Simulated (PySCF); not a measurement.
**Run report: CH8AsGa2N, geometry relaxation (part 1 of 2)**

System: CH8AsGa2N.
Method: PBE0-D3(BJ)/def2-SVP geometry optimisation, gas phase (PySCF 2.14.0).

Figures and captions count atoms from 1; PySCF's output counts them from 0.

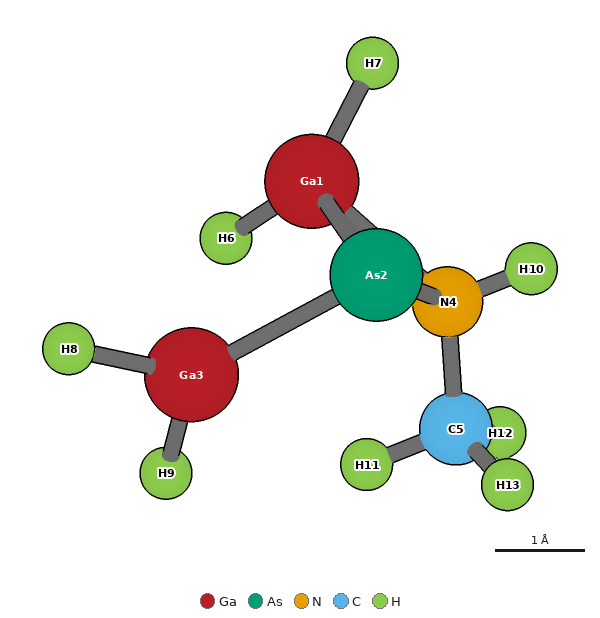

**Figure 1.** The structure as given in the input (ball-and-stick view, seen at an oblique angle; atoms are numbered from 1 in the order of the input). Sticks mark near contacts. Bond lengths as drawn: As–Ga 2.45 Å, As–N 2.03 Å, C–H 1.09 to 1.11 Å, C–N 1.50 Å, Ga–H 1.56 to 1.62 Å, Ga–N 2.06 Å and H–N 1.02 Å.

Input file:
```
{"job": {"xc": "PBE0", "basis": "def2-SVP", "d3": "d3bj", "grid": 2, "kind": "geom", "shake": 0.01}, "charge": 0, "multiplicity": 1}
Ga     1.544829     0.102131     0.901559
As     1.087923     0.661806    -1.443363
Ga     0.536110    -1.710551    -1.214966
N     -0.056131     1.167240     0.156237
C     -1.501539     0.788618     0.063919
H      0.927288    -1.101782     1.670111
H      2.350828     1.110456     1.797921
H      1.496451    -2.866497    -1.819824
H     -0.737292    -2.417523    -0.550597
H     -0.018771     2.177591     0.261422
H     -1.585337    -0.299962     0.059426
H     -2.030964     1.157990     0.961348
H     -2.003185     1.213111    -0.835789
```

The first line tells a small driver script what to run in PySCF; the rest is the geometry in Å.

Run on 1 CPU thread, shared host.

Launch command:
```bash
OMP_NUM_THREADS=1 python <driver script> task.json out
```

Log:
```
step   0  E = -6181.53515728  max force = 0.025921
step   1  E = -6181.54402900  max force = 0.010463
step   2  E = -6181.54577417  max force = 0.007118
step   3  E = -6181.54679934  max force = 0.003255
step   4  E = -6181.54688025  max force = 0.001812
step   5  E = -6181.54693201  max force = 0.000412
step   6  E = -6181.54694320  max force = 0.000503
step   7  E = -6181.54697035  max force = 0.000610
step   8  E = -6181.54698487  max force = 0.000740
step   9  E = -6181.54701634  max force = 0.001118
step  10  E = -6181.54715653  max force = 0.004031
step  11  E = -6181.54733363  max force = 0.002720
step  12  E = -6181.54798567  max force = 0.002131
step  13  E = -6181.54806794  max force = 0.005178
step  14  E = -6181.54846521  max force = 0.002832
step  15  E = -6181.54863300  max force = 0.001031
step  16  E = -6181.54876220  max force = 0.000856
step  17  E = -6181.54879637  max force = 0.000618
step  18  E = -6181.54880910  max force = 0.000253
optimisation converged
```

Trajectory as extended XYZ (Å, eV, eV/Å), 19 frames, from step=0 to step=18:
```
13
Properties=species:S:1:pos:R:3:forces:R:3 step=0 energy=-168208.13936
Ga    1.5448    0.1021    0.9016   -0.1105   0.7222   0.7369
As    1.0879    0.6618   -1.4434   -0.2002  -0.4946   0.3585
Ga    0.5361   -1.7106   -1.2150    0.1041  -0.7177  -0.1367
N    -0.0561    1.1672    0.1562   -1.3329  -0.3330  -0.9351
C    -1.5015    0.7886    0.0639    0.6585   0.5131   0.3507
H     0.9273   -1.1018    1.6701   -0.0868  -0.5491  -0.2250
H     2.3508    1.1105    1.7979    0.2247  -0.0179  -0.2481
H     1.4965   -2.8665   -1.8198   -0.0772   0.6498   0.0658
H    -0.7373   -2.4175   -0.5506    0.1074   0.4762  -0.0656
H    -0.0188    2.1776    0.2614    0.3452   0.1428   0.0229
H    -1.5853   -0.3000    0.0594   -0.0514  -0.1777  -0.1077
H    -2.0310    1.1580    0.9614    0.0941  -0.0249  -0.0720
H    -2.0032    1.2131   -0.8358    0.3250  -0.1893   0.2553
13
Properties=species:S:1:pos:R:3:forces:R:3 step=1 energy=-168208.38077
Ga    1.4964    0.1104    0.9651   -0.2896   0.2799   0.5380
As    1.0707    0.5609   -1.4094   -0.0398  -0.0679   0.1237
Ga    0.5241   -1.7684   -1.2190    0.0940  -0.0227  -0.0909
N    -0.0808    1.1643    0.1308   -0.0582  -0.0278  -0.4844
C    -1.4897    0.7953    0.0929   -0.0184   0.0215   0.3281
H     0.8455   -1.1389    1.6852    0.0622  -0.1201  -0.2449
H     2.3750    1.1165    1.7818    0.1420  -0.0395  -0.1363
H     1.6046   -2.6887   -1.8884    0.0789  -0.0017  -0.0400
H    -0.7605   -2.4225   -0.6123   -0.0934   0.0831   0.0696
H     0.0103    2.1795    0.1871    0.1277  -0.0751   0.0188
H    -1.5859   -0.2976    0.1494   -0.0271   0.0214  -0.0606
H    -2.0113    1.2186    0.9680    0.0071  -0.0095  -0.0193
H    -1.9881    1.1531   -0.8238    0.0148  -0.0416  -0.0018
13
Properties=species:S:1:pos:R:3:forces:R:3 step=2 energy=-168208.42826
Ga    1.4625    0.1213    0.9790   -0.1591   0.2535   0.3660
As    1.0806    0.5583   -1.4086    0.0024   0.0126  -0.0129
Ga    0.5435   -1.7651   -1.2189    0.0475  -0.1100  -0.0404
N    -0.0856    1.1795    0.1059   -0.0232  -0.2186  -0.2363
C    -1.4921    0.7967    0.1078    0.0020   0.0950   0.1863
H     0.8194   -1.1745    1.6121    0.0247  -0.0666  -0.1429
H     2.3820    1.0936    1.7895    0.0706  -0.0473  -0.0983
H     1.6361   -2.6972   -1.8660   -0.0022   0.0451   0.0034
H    -0.7607   -2.3880   -0.6073   -0.0214   0.0661   0.0095
H     0.0169    2.1925    0.1552    0.0400  -0.0229   0.0203
H    -1.5809   -0.2949    0.1857    0.0111  -0.0005  -0.0346
H    -2.0018    1.2355    0.9814    0.0117  -0.0001  -0.0073
H    -2.0097    1.1249   -0.8086   -0.0040  -0.0063  -0.0127
13
Properties=species:S:1:pos:R:3:forces:R:3 step=3 energy=-168208.45616
Ga    1.4215    0.1489    1.0095   -0.0264   0.0825   0.0359
As    1.0959    0.5450   -1.4056    0.0232   0.0585  -0.1218
Ga    0.5687   -1.7767   -1.2162   -0.0104  -0.0092   0.0226
N    -0.0949    1.1782    0.0795    0.0639  -0.1674   0.0581
C    -1.5003    0.8046    0.1270   -0.0357   0.0095  -0.0115
H     0.8124   -1.2139    1.5162   -0.0280  -0.0116   0.0093
H     2.3944    1.0772    1.7964    0.0044  -0.0002  -0.0083
H     1.6756   -2.7068   -1.8323   -0.0008  -0.0064   0.0042
H    -0.7670   -2.3545   -0.6273    0.0040   0.0081  -0.0071
H     0.0165    2.1892    0.1214    0.0189   0.0381   0.0061
H    -1.5886   -0.2849    0.2258   -0.0124  -0.0149  -0.0022
H    -1.9868    1.2676    1.0002    0.0003  -0.0052   0.0082
H    -2.0371    1.1086   -0.7873   -0.0011   0.0182   0.0066
13
Properties=species:S:1:pos:R:3:forces:R:3 step=4 energy=-168208.45836
Ga    1.4215    0.1533    1.0103   -0.0246   0.0286   0.0184
As    1.0984    0.5478   -1.4105    0.0127   0.0399  -0.0787
Ga    0.5716   -1.7741   -1.2173    0.0073  -0.0112   0.0226
N    -0.0939    1.1709    0.0804    0.0158  -0.0932   0.0422
C    -1.5019    0.8015    0.1272   -0.0122   0.0122  -0.0102
H     0.8125   -1.2128    1.5129   -0.0104   0.0021   0.0040
H     2.3975    1.0813    1.7931   -0.0003   0.0013  -0.0038
H     1.6754   -2.7149   -1.8236   -0.0073   0.0005   0.0028
H    -0.7690   -2.3409   -0.6296   -0.0017   0.0003  -0.0056
H     0.0186    2.1824    0.1264    0.0052   0.0083  -0.0009
H    -1.5973   -0.2886    0.2171    0.0082   0.0014  -0.0047
H    -1.9849    1.2600    1.0048    0.0039  -0.0052   0.0074
H    -2.0382    1.1167   -0.7836    0.0034   0.0150   0.0064
13
Properties=species:S:1:pos:R:3:forces:R:3 step=5 energy=-168208.45977
Ga    1.4194    0.1562    1.0081   -0.0055  -0.0183   0.0034
As    1.0974    0.5518   -1.4199   -0.0039   0.0062  -0.0085
Ga    0.5782   -1.7728   -1.2140    0.0029  -0.0010   0.0158
N    -0.0938    1.1610    0.0821    0.0034   0.0212   0.0008
C    -1.5041    0.8007    0.1273   -0.0024  -0.0019  -0.0011
H     0.8105   -1.2121    1.5069    0.0078   0.0012  -0.0014
H     2.3984    1.0845    1.7860   -0.0033   0.0009   0.0018
H     1.6768   -2.7241   -1.8121   -0.0012   0.0018   0.0004
H    -0.7677   -2.3300   -0.6288   -0.0007  -0.0028  -0.0028
H     0.0208    2.1726    0.1348    0.0042  -0.0063  -0.0102
H    -1.6059   -0.2902    0.1985    0.0003   0.0016  -0.0075
H    -1.9803    1.2475    1.0146    0.0012  -0.0084   0.0046
H    -2.0395    1.1374   -0.7761   -0.0027   0.0058   0.0047
13
Properties=species:S:1:pos:R:3:forces:R:3 step=6 energy=-168208.46007
Ga    1.4185    0.1545    1.0051    0.0025  -0.0137  -0.0035
As    1.0950    0.5532   -1.4235   -0.0051  -0.0018   0.0055
Ga    0.5801   -1.7724   -1.2097    0.0011   0.0007   0.0115
N    -0.0940    1.1600    0.0818   -0.0101   0.0258  -0.0062
C    -1.5052    0.8022    0.1269    0.0047   0.0005   0.0028
H     0.8114   -1.2156    1.5011    0.0071  -0.0028  -0.0017
H     2.3977    1.0819    1.7835   -0.0032  -0.0001   0.0036
H     1.6797   -2.7236   -1.8056    0.0014  -0.0006   0.0000
H    -0.7658   -2.3300   -0.6248   -0.0013  -0.0021  -0.0026
H     0.0224    2.1713    0.1366    0.0011  -0.0051  -0.0088
H    -1.6091   -0.2891    0.1886    0.0016   0.0009  -0.0078
H    -1.9785    1.2419    1.0193    0.0013  -0.0068   0.0041
H    -2.0419    1.1482   -0.7721   -0.0009   0.0049   0.0032
13
Properties=species:S:1:pos:R:3:forces:R:3 step=7 energy=-168208.46081
Ga    1.4167    0.1472    0.9929    0.0253   0.0148  -0.0267
As    1.0846    0.5577   -1.4346   -0.0006  -0.0150   0.0314
Ga    0.5853   -1.7712   -1.1927   -0.0009  -0.0035  -0.0010
N    -0.0959    1.1592    0.0805   -0.0243   0.0179  -0.0139
C    -1.5092    0.8090    0.1258    0.0099   0.0009   0.0111
H     0.8197   -1.2325    1.4748   -0.0006  -0.0110  -0.0014
H     2.3950    1.0710    1.7760   -0.0035  -0.0051   0.0095
H     1.6914   -2.7218   -1.7771    0.0025  -0.0008   0.0020
H    -0.7614   -2.3315   -0.6121   -0.0046   0.0011  -0.0029
H     0.0262    2.1693    0.1422   -0.0020   0.0022  -0.0036
H    -1.6188   -0.2831    0.1516   -0.0004  -0.0014  -0.0061
H    -1.9726    1.2206    1.0367   -0.0001  -0.0018   0.0018
H    -2.0507    1.1885   -0.7565   -0.0007   0.0019  -0.0002
13
Properties=species:S:1:pos:R:3:forces:R:3 step=8 energy=-168208.46121
Ga    1.4182    0.1440    0.9842    0.0306   0.0307  -0.0381
As    1.0789    0.5603   -1.4398    0.0031  -0.0138   0.0302
Ga    0.5862   -1.7703   -1.1818   -0.0028  -0.0061  -0.0030
N    -0.0971    1.1601    0.0796   -0.0274   0.0021  -0.0085
C    -1.5111    0.8125    0.1256    0.0097   0.0021   0.0122
H     0.8287   -1.2440    1.4542   -0.0067  -0.0121  -0.0007
H     2.3938    1.0648    1.7735   -0.0035  -0.0088   0.0132
H     1.6980   -2.7216   -1.7543    0.0033  -0.0017   0.0026
H    -0.7642   -2.3306   -0.6095   -0.0036   0.0037  -0.0029
H     0.0274    2.1696    0.1451   -0.0027   0.0033  -0.0012
H    -1.6232   -0.2796    0.1290   -0.0005  -0.0009  -0.0029
H    -1.9689    1.2059    1.0474    0.0003   0.0010  -0.0001
H    -2.0563    1.2115   -0.7457    0.0003   0.0006  -0.0011
13
Properties=species:S:1:pos:R:3:forces:R:3 step=9 energy=-168208.46206
Ga    1.4240    0.1387    0.9624    0.0353   0.0575  -0.0531
As    1.0680    0.5662   -1.4509    0.0092   0.0019   0.0098
Ga    0.5871   -1.7676   -1.1588   -0.0021  -0.0161   0.0056
N    -0.0999    1.1624    0.0772   -0.0205  -0.0299   0.0077
C    -1.5146    0.8192    0.1270    0.0013   0.0036   0.0080
H     0.8488   -1.2689    1.4009   -0.0170  -0.0129   0.0004
H     2.3916    1.0498    1.7712   -0.0033  -0.0178   0.0212
H     1.7120   -2.7237   -1.6965    0.0021   0.0007   0.0025
H    -0.7752   -2.3242   -0.6103   -0.0039   0.0070  -0.0038
H     0.0283    2.1709    0.1506   -0.0002   0.0035   0.0014
H    -1.6315   -0.2716    0.0836   -0.0012  -0.0009   0.0052
H    -1.9597    1.1737    1.0706   -0.0004   0.0062  -0.0027
H    -2.0686    1.2576   -0.7196    0.0008  -0.0027  -0.0024
13
Properties=species:S:1:pos:R:3:forces:R:3 step=10 energy=-168208.46588
Ga    1.4428    0.1235    0.8881    0.0740   0.2073  -0.1048
As    1.0335    0.5844   -1.4888    0.0261   0.0658  -0.0611
Ga    0.5909   -1.7571   -1.0812    0.0015  -0.0916   0.0592
N    -0.1083    1.1677    0.0682    0.0011  -0.1024   0.0616
C    -1.5253    0.8394    0.1344   -0.0256   0.0068  -0.0093
H     0.9045   -1.3407    1.2146   -0.0601  -0.0534   0.0034
H     2.3866    0.9907    1.7656   -0.0063  -0.0581   0.0542
H     1.7570   -2.7222   -1.5010   -0.0051   0.0072  -0.0108
H    -0.8077   -2.3050   -0.6186   -0.0089   0.0183  -0.0142
H     0.0321    2.1727    0.1656    0.0073  -0.0016   0.0105
H    -1.6637   -0.2345   -0.0474   -0.0026  -0.0066   0.0285
H    -1.9284    1.0727    1.1333   -0.0050   0.0216  -0.0101
H    -2.1037    1.3910   -0.6252    0.0036  -0.0134  -0.0070
```

The PBE0-D3(BJ)/def2-SVP geometry optimisation behind this (13 atoms in its input) took 5.9 min of wall time on one thread of Arm Neoverse V2, with a peak memory of 0.86 GiB. The machine was shared with other jobs.
